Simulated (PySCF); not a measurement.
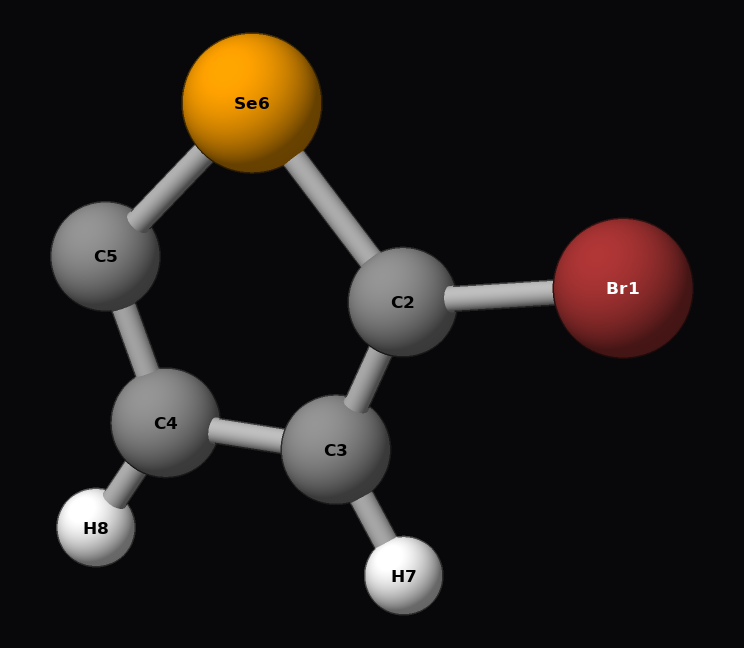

The questions are on Mulliken spin populations. The species is neutral and a spin doublet. Computed geometry: GFN2-xTB optimisation. No frequency run is at hand to confirm it as a minimum. Level of theory: UKS B3LYP, def2-TZVP-core on Br Se, pcH-1 on C H, non-relativistic (PySCF 2.14.0).

List the Mulliken spin populations.

| atom | value (e) |
| --- | --- |
| Br1 | 0.02 |
| C2 | −0.01 |
| C3 | 0.07 |
| C4 | −0.10 |
| C5 | 0.98 |
| Se6 | 0.01 |
| H7 | 0.00 |
| H8 | 0.02 |

Mulliken values depend strongly on the basis set. The geometry is semi-empirical. Around Br, Se such bond lengths and angles can be off by a tenth of an ångström or more and by several degrees, and values that hang on the shape move with them.

Run time: the PySCF run behind this (8 atoms in its input) took 4.8 min on one thread of Arm Neoverse V2, with a peak memory of 1.5 GiB. The host was shared with other jobs.
